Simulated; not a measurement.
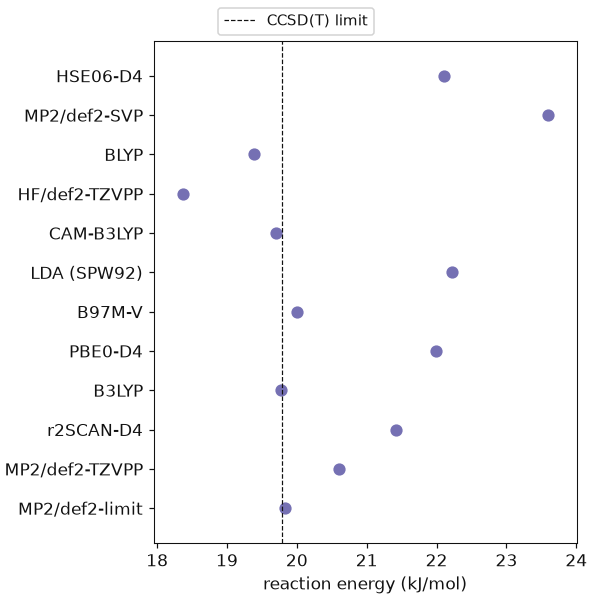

Electronic reaction energy of AlSiNH₅Cl ([AlH2][NH][SiH2]Cl) + BNH₄ (BN) → BSiNH₅Cl (BN[SiH2]Cl) + AlNH₄ ([NH2][AlH2]) (SMILES in brackets) at several levels (functionals in def2-TZVPP unless a basis is named), isolated molecules at PBE0-D4 triple-zeta geometries, minima by their frequencies, no zero-point or thermal terms. The line is frozen-core CCSD(T) at the basis limit (MP2 extrapolated from triple and quadruple zeta, plus CCSD(T) less MP2 in a smaller set). No dispersion term is added to BLYP, CAM-B3LYP and B3LYP. The distance of MP2/def2-SVP and MP2/def2-TZVPP to the limit includes basis error.

> What do zero-point energy and temperature add?

Zero-point change −1.5 kJ/mol; at 298.15 K and 1 bar the CCSD(T) limit plus thermal terms gives an enthalpy of reaction of 18.0 and a free energy of 17.8 kJ/mol (harmonic PBE0-D4 modes, ideal gas).

> What range do the values span, the line included?

From 18.4 kJ/mol (HF/def2-TZVPP) to 23.6 kJ/mol (MP2/def2-SVP).

Caveats: one conformer of each flexible molecule.
